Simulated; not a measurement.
Nudged elastic band of C$_{3}$H$_{7}$GeN (part 1 of 2)

C$_{3}$H$_{7}$GeN, computed with RKS PBE0-D4/def2-SVP.

It belongs to a series of runs on one base structure; here: band between the two ends. Figures and captions count atoms from 1; the log counts them from 0 in places.

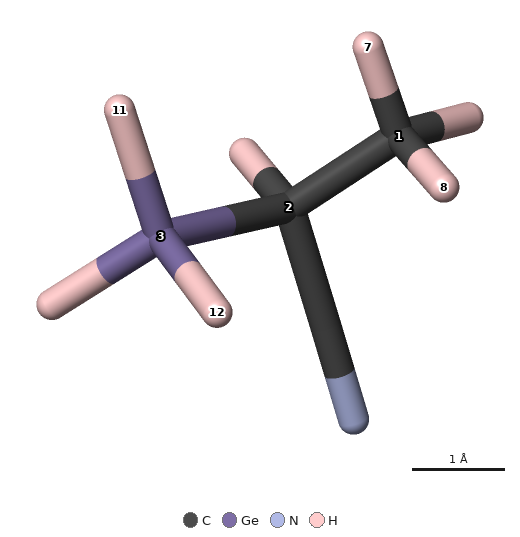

Fig. 1: The structure as given in the input (stick view, seen at a tilt; atoms are numbered from 1 in the order of the input). Sticks mark near contacts.

### Summary

| quantity | value |
| --- | --- |
| outcome | converged |
| highest image above the start | 4.040 eV |
| highest image above the end | 4.040 eV |
| hardware | 2 threads of Arm Neoverse V1, 24 GiB of memory available, shared host |
| wall time | 14 min (CPU time 27 min) |
| peak memory | 0.32 GiB |

### Notes

Whether the highest image is a saddle point, and of what order, was not checked.

### The input
```yaml
crystal:
  periodic: [false, false, false]
  atoms:
    - { symbol: C, position_ang: [-1.255411, -0.378931, 0.683728] }
    - { symbol: C, position_ang: [-0.338925, 0.096064, -0.448035] }
    - { symbol: Ge, position_ang: [1.558249, -0.418873, -0.133407] }
    - { symbol: C, position_ang: [-0.404172, 1.531867, -0.652886] }
    - { symbol: "N", position_ang: [-0.432339, 2.682373, -0.791442] }
    - { symbol: H, position_ang: [-2.304683, -0.116014, 0.482289] }
    - { symbol: H, position_ang: [-1.192492, -1.471541, 0.793878] }
    - { symbol: H, position_ang: [-0.972835, 0.07768, 1.643918] }
    - { symbol: H, position_ang: [-0.627343, -0.387468, -1.397099] }
    - { symbol: H, position_ang: [2.418379, 0.044776, -1.317347] }
    - { symbol: H, position_ang: [1.599946, -1.952085, -0.003366] }
    - { symbol: H, position_ang: [2.028527, 0.236952, 1.173769] }
basis:
  gaussian: { orbitals: def2-SVP }
hamiltonian:
  xc: pbe0
  dispersion: d4
neb:
  order_check: false
  images: 9
  f_tol: 0.05
  max_iterations: 60
  final_atoms:
    - { symbol: C, position_ang: [-1.23279026, -0.31375261, 0.75292203] }
    - { symbol: C, position_ang: [-0.19158317, 0.53780177, 0.02009703] }
    - { symbol: Ge, position_ang: [1.56938407, -0.38504832, -0.09683875] }
    - { symbol: C, position_ang: [-0.61522489, 0.90825857, -1.31809665] }
    - { symbol: "N", position_ang: [-0.93992736, 1.17311033, -2.39891178] }
    - { symbol: H, position_ang: [-2.18890662, 0.22259304, 0.84871397] }
    - { symbol: H, position_ang: [-1.42690271, -1.2544384, 0.21651513] }
    - { symbol: H, position_ang: [-0.88000193, -0.56427856, 1.7642981] }
    - { symbol: H, position_ang: [-0.00403255, 1.47061165, 0.57899612] }
    - { symbol: H, position_ang: [2.57566845, 0.51891219, -0.82300336] }
    - { symbol: H, position_ang: [1.37521563, -1.70746306, -0.85491212] }
    - { symbol: H, position_ang: [2.03600234, -0.66150661, 1.34422029] }
  initial_path:
    images:
      - { positions_ang: [[-1.255411, -0.378931, 0.683728], [-0.338925, 0.096064, -0.448035], [1.558249, -0.418873, -0.133407], [-0.404172, 1.531867, -0.652886], [-0.432339, 2.682373, -0.791442], [-2.304683, -0.116014, 0.482289], [-1.192492, -1.471541, 0.793878], [-0.972835, 0.07768, 1.643918], [-0.627343, -0.387468, -1.397099], [2.418379, 0.044776, -1.317347], [1.599946, -1.952085, -0.003366], [2.028527, 0.236952, 1.173769]] }
      - { positions_ang: [[-1.25118854, -0.39894402, 0.70245396], [-0.36045254, 0.06746492, -0.44783153], [1.52523446, -0.43728189, -0.13907928], [-0.41755335, 1.50735202, -0.66301991], [-0.47074211, 2.65138785, -0.81515889], [-2.31410087, -0.12613176, 0.50295959], [-1.19067743, -1.48273437, 0.82319757], [-0.9572014, 0.08480576, 1.64835993], [-0.478713, -0.20655797, -1.43001996], [2.38747674, 0.01286193, -1.32825467], [1.58666653, -1.96891097, 0.01986716], [2.01815251, 0.24148851, 1.16052603]] }
      - { positions_ang: [[-1.24696609, -0.41895705, 0.72117991], [-0.38198008, 0.03886584, -0.44762806], [1.49221991, -0.45569079, -0.14475156], [-0.43093469, 1.48283703, -0.67315383], [-0.50914521, 2.62040269, -0.83887578], [-2.32351874, -0.13624952, 0.52363018], [-1.18886285, -1.49392773, 0.85251714], [-0.94156779, 0.09193152, 1.65280186], [-0.33008301, -0.02564795, -1.46294092], [2.35657448, -0.01905213, -1.33916233], [1.57338706, -1.98573694, 0.04310032], [2.00777801, 0.24602502, 1.14728306]] }
      - { positions_ang: [[-1.24274363, -0.43897007, 0.73990587], [-0.40350763, 0.01026676, -0.44742459], [1.45920537, -0.47409968, -0.15042383], [-0.44431604, 1.45832205, -0.68328774], [-0.54754832, 2.58941754, -0.86259267], [-2.33293661, -0.14636728, 0.54430077], [-1.18704828, -1.5051211, 0.88183671], [-0.92593419, 0.09905728, 1.65724378], [-0.18145301, 0.15526208, -1.49586188], [2.32567221, -0.0509662, -1.35007], [1.56010759, -2.00256291, 0.06633349], [1.99740352, 0.25056153, 1.1340401]] }
      - { positions_ang: [[-1.23852117, -0.45898309, 0.75863183], [-0.42503517, -0.01833232, -0.44722113], [1.42619083, -0.49250858, -0.15609611], [-0.45769738, 1.43380706, -0.69342166], [-0.58595142, 2.55843238, -0.88630956], [-2.34235448, -0.15648504, 0.56497136], [-1.18523371, -1.51631447, 0.91115628], [-0.91030058, 0.10618305, 1.66168571], [-0.03282301, 0.33617211, -1.52878284], [2.29476995, -0.08288027, -1.36097767], [1.54682812, -2.01938888, 0.08956665], [1.98702903, 0.25509804, 1.12079713]] }
      - { positions_ang: [[-1.23429871, -0.47899612, 0.77735778], [-0.44656271, -0.0469314, -0.44701766], [1.39317628, -0.51091747, -0.16176839], [-0.47107873, 1.40929208, -0.70355557], [-0.62435453, 2.52744723, -0.91002645], [-2.35177235, -0.1666028, 0.58564196], [-1.18341913, -1.52750783, 0.94047585], [-0.89466698, 0.11330881, 1.66612764], [0.11580698, 0.51708213, -1.5617038], [2.26386769, -0.11479433, -1.37188533], [1.53354866, -2.03621485, 0.11279981], [1.97665453, 0.25963455, 1.10755416]] }
      - { positions_ang: [[-1.23399702, -0.44594742, 0.77247063], [-0.3955668, 0.07001524, -0.35359472], [1.42841784, -0.48574364, -0.14878246], [-0.49990796, 1.30908538, -0.82646379], [-0.68746909, 2.25657985, -1.20780352], [-2.31919921, -0.08876363, 0.63825636], [-1.23211585, -1.47289395, 0.79568371], [-0.89173397, -0.02220867, 1.68576173], [0.09183908, 0.70778804, -1.13356381], [2.32622784, 0.01194697, -1.26210894], [1.50188205, -1.97046449, -0.08074257], [1.98852409, 0.07540632, 1.15488739]] }
      - { positions_ang: [[-1.23369533, -0.41289871, 0.76758348], [-0.34457089, 0.18696187, -0.26017178], [1.4636594, -0.46056981, -0.13579653], [-0.52873719, 1.20887868, -0.949372], [-0.75058366, 1.98571247, -1.50558058], [-2.28662606, -0.01092446, 0.69087076], [-1.28081256, -1.41828006, 0.65089156], [-0.88880096, -0.15772614, 1.70539583], [0.06787117, 0.89849394, -0.70542383], [2.38858799, 0.13868828, -1.15233254], [1.47021545, -1.90471413, -0.27428496], [2.00039366, -0.10882191, 1.20222061]] }
      - { positions_ang: [[-1.23339364, -0.37985001, 0.76269633], [-0.29357499, 0.3039085, -0.16674885], [1.49890095, -0.43539598, -0.12281061], [-0.55756642, 1.10867198, -1.07228022], [-0.81369823, 1.71484509, -1.80335765], [-2.25405291, 0.0669147, 0.74348516], [-1.32950928, -1.36366617, 0.50609942], [-0.88586795, -0.29324361, 1.72502992], [0.04390326, 1.08919985, -0.27728385], [2.45094814, 0.26542958, -1.04255615], [1.43854884, -1.83896378, -0.46782735], [2.01226322, -0.29305014, 1.24955384]] }
      - { positions_ang: [[-1.23309195, -0.34680131, 0.75780918], [-0.24257908, 0.42085514, -0.07332591], [1.53414251, -0.41022215, -0.10982468], [-0.58639566, 1.00846527, -1.19518843], [-0.87681279, 1.44397771, -2.10113472], [-2.22147977, 0.14475387, 0.79609957], [-1.37820599, -1.30905229, 0.36130727], [-0.88293494, -0.42876109, 1.74466401], [0.01993536, 1.27990575, 0.15085614], [2.5133083, 0.39217089, -0.93277975], [1.40688224, -1.77321342, -0.66136973], [2.02413278, -0.47727837, 1.29688706]] }
      - { positions_ang: [[-1.23279026, -0.31375261, 0.75292203], [-0.19158317, 0.53780177, 0.02009703], [1.56938407, -0.38504832, -0.09683875], [-0.61522489, 0.90825857, -1.31809665], [-0.93992736, 1.17311033, -2.39891178], [-2.18890662, 0.22259304, 0.84871397], [-1.42690271, -1.2544384, 0.21651513], [-0.88000193, -0.56427856, 1.7642981], [-0.00403255, 1.47061165, 0.57899612], [2.57566845, 0.51891219, -0.82300336], [1.37521563, -1.70746306, -0.85491212], [2.03600234, -0.66150661, 1.34422029]] }
```

Run as:
```bash
dft run input.yaml --threads 2 --pin off --max-ram 3072MiB --backend cpu --events-out ev --progress --plain --runs-dir out
```

### What the program printed
```
Engine: dft, aarch64-unknown-linux-gnu
Functional definition: PBE0
  parameter a = 0.25
  parameter kappa = 0.804
  parameter beta = 0.06672455060314922
  exchange = (1 - a)*pbe_x(kappa = kappa, mu = beta*pi^2/3) + a*exact_x
  correlation = pbe_c(beta = beta)
1381 factors; integrals over basis functions are off by at most 3.9e-4 eV
mean field evaluation 1: about -61203.5812 eV, gradient 5.0e1 eV
mean field evaluation 2: about -61199.9359 eV, gradient 6.4e1 eV
mean field evaluation 4: about -61209.2325 eV, gradient 3.6e0 eV
mean field evaluation 8: about -61209.2975 eV, gradient 9.0e-2 eV
mean field evaluation 16: about -61209.2975 eV, gradient 2.1e-5 eV
mean field -61209.29750650 eV, -2249.4001942120 hartree, gradient 2.1e-5 eV, S^2 0.000000; 0 other end points of the search recorded, 0 dependent functions left out
the calculation of the forces begins
reference -61209.29753457 eV, -2249.4001952435 hartree; 32, 32 occupied and 91, 91 virtual orbitals, 1381 factors
1381 factors; integrals over basis functions are off by at most 5.9e-4 eV
mean field evaluation 32: about -61209.2975 eV, gradient 2.1e-5 eV
mean field -61209.29745152 eV, -2249.4001921914 hartree, gradient 2.1e-5 eV, S^2 0.000000; 0 other end points of the search recorded, 0 dependent functions left out
[... from here on the field's lines of each further geometry are left out, up to the last ...]
NEB iter   1: max|band force component| = 4.255e1 eV/Å  barrier→ = 18.1932 eV  barrier← = 18.1931 eV  Δτ_max = 0.1976 Å  (298 SCF iters)
NEB iter   2: max|band force component| = 1.541e1 eV/Å  barrier→ = 7.2573 eV  barrier← = 7.2572 eV  Δτ_max = 0.2000 Å  (302 SCF iters)
NEB iter   3: max|band force component| = 8.520e0 eV/Å  barrier→ = 5.1111 eV  barrier← = 5.1110 eV  Δτ_max = 0.1972 Å  (291 SCF iters)
NEB iter   4: max|band force component| = 3.363e0 eV/Å  barrier→ = 4.4603 eV  barrier← = 4.4602 eV  Δτ_max = 0.2000 Å  (281 SCF iters)
NEB iter   5: max|band force component| = 2.208e0 eV/Å  barrier→ = 4.2342 eV  barrier← = 4.2342 eV  Δτ_max = 0.1955 Å  (275 SCF iters)
NEB iter   6: max|band force component| = 2.183e0 eV/Å  barrier→ = 3.8790 eV  barrier← = 3.8790 eV  Δτ_max = 0.1982 Å  (273 SCF iters)
NEB iter   7: max|band force component| = 2.507e0 eV/Å  barrier→ = 3.7751 eV  barrier← = 3.7751 eV  Δτ_max = 0.1017 Å  (270 SCF iters)
NEB iter   8: max|band force component| = 1.472e0 eV/Å  barrier→ = 3.6824 eV  barrier← = 3.6823 eV  Δτ_max = 0.1985 Å  (270 SCF iters)
NEB iter   9: max|band force component| = 1.130e0 eV/Å  barrier→ = 3.6333 eV  barrier← = 3.6332 eV  Δτ_max = 0.2000 Å  (267 SCF iters)
NEB iter  10: max|band force component| = 8.857e-1 eV/Å  barrier→ = 3.6446 eV  barrier← = 3.6445 eV  Δτ_max = 0.1992 Å  (269 SCF iters)
NEB iter  11: max|band force component| = 8.084e-1 eV/Å  barrier→ = 3.6877 eV  barrier← = 3.6876 eV  Δτ_max = 0.2000 Å  (269 SCF iters)
NEB iter  12: max|band force component| = 6.447e-1 eV/Å  barrier→ = 3.9649 eV  barrier← = 3.9648 eV  Δτ_max = 0.1857 Å  (274 SCF iters)
NEB iter  13: max|band force component| = 6.110e-1 eV/Å  barrier→ = 4.0953 eV  barrier← = 4.0952 eV  Δτ_max = 0.1327 Å  (276 SCF iters)
NEB iter  14: max|band force component| = 5.561e-1 eV/Å  barrier→ = 4.1479 eV  barrier← = 4.1478 eV  CI = image 6  Δτ_max = 0.1988 Å  (271 SCF iters)
NEB iter  15: max|band force component| = 4.028e-1 eV/Å  barrier→ = 4.1067 eV  barrier← = 4.1066 eV  CI = image 6  Δτ_max = 0.1219 Å  (269 SCF iters)
NEB iter  16: max|band force component| = 3.674e-1 eV/Å  barrier→ = 4.0822 eV  barrier← = 4.0822 eV  CI = image 6  Δτ_max = 0.1980 Å  (275 SCF iters)
NEB iter  17: max|band force component| = 4.190e-1 eV/Å  barrier→ = 4.0594 eV  barrier← = 4.0593 eV  CI = image 6  Δτ_max = 0.0633 Å  (276 SCF iters)
NEB iter  18: max|band force component| = 5.218e-1 eV/Å  barrier→ = 4.0487 eV  barrier← = 4.0486 eV  CI = image 6  Δτ_max = 0.0319 Å  (283 SCF iters)
NEB iter  19: max|band force component| = 3.565e-1 eV/Å  barrier→ = 4.0440 eV  barrier← = 4.0440 eV  CI = image 6  Δτ_max = 0.0319 Å  (276 SCF iters)
NEB iter  20: max|band force component| = 1.170e-1 eV/Å  barrier→ = 4.0417 eV  barrier← = 4.0416 eV  CI = image 6  Δτ_max = 0.0302 Å  (286 SCF iters)
NEB iter  21: max|band force component| = 5.294e-2 eV/Å  barrier→ = 4.0403 eV  barrier← = 4.0403 eV  CI = image 6  Δτ_max = 0.0176 Å  (270 SCF iters)
the calculation of the forces begins
reference -61209.21274661 eV, -2249.3970793433 hartree; 32, 32 occupied and 91, 91 virtual orbitals, 1381 factors
1381 factors; integrals over basis functions are off by at most 5.6e-4 eV
mean field evaluation 1664: about -61205.2651 eV, gradient 1.5e-2 eV
mean field -61205.26511387 eV, -2249.2520065161 hartree, gradient 1.0e-5 eV, S^2 0.000000; 1 other end points of the search recorded, 0 dependent functions left out
the calculation of the forces begins
reference -61205.26514020 eV, -2249.2520074837 hartree; 32, 32 occupied and 91, 91 virtual orbitals, 1381 factors
NEB iter  22: max|band force component| = 3.802e-2 eV/Å  barrier→ = 4.0397 eV  barrier← = 4.0397 eV  CI = image 6  Δτ_max = 0.0000 Å  (532 SCF iters)
```
